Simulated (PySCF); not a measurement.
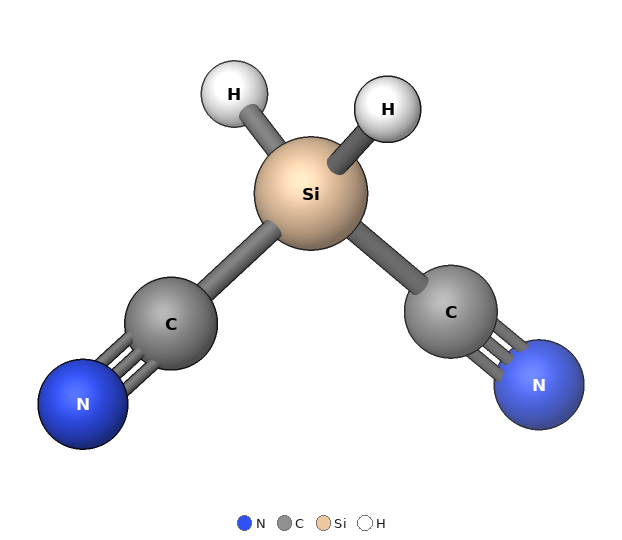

The picture comes from a calculation with PySCF.

Rendered structure (ball-and-stick style).

Count the atoms of each element.

Answer. C₂H₂N₂Si, 7 atoms: 2 carbon, 2 hydrogen, 2 nitrogen and 1 silicon.

How many bonds of each kind are drawn?

Answer. 2 C–N, 2 C–Si, 2 Si–H.

What is its SMILES?

Answer. N#C[SiH2]C#N

Describe its rings.

Answer. It has no ring.

Which point group does it belong to?

Answer. C2v.

Cost: the PBE0-D3(BJ)/def2-SVP geometry optimisation behind this (7 atoms in its input) took 6.8 s on one thread (processor not recorded).
